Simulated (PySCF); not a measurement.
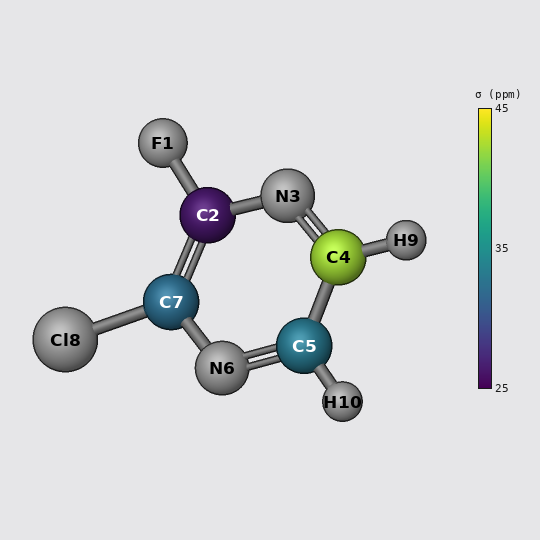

Atoms are coloured by their isotropic NMR shieldings (C only, the others grey). Geometry: a distorted geometry made from a computed GFN2-xTB structure, not a minimum. Properties computed with GIAO PBE0/pcSseg-1 NMR shielding, non-relativistic, gas phase (PySCF 2.14.0).

> Which C atom is the most shielded (lowest chemical shift)?

C4 (42.2 ppm).

> Which C atom is the least shielded (highest chemical shift)?

C2 (26.3 ppm).

> How wide is the range of C shifts?

15.9 ppm.

List the isotropic NMR shieldings of the C atoms.

```
atom  σ (ppm)
  C2     26.3
  C4     42.2
  C5     33.0
  C7     32.1
```

Timing: the PBE0/pcSseg-1 NMR shielding run behind this (10 atoms in its input) took 13 s (wall time) on one thread (processor not recorded).
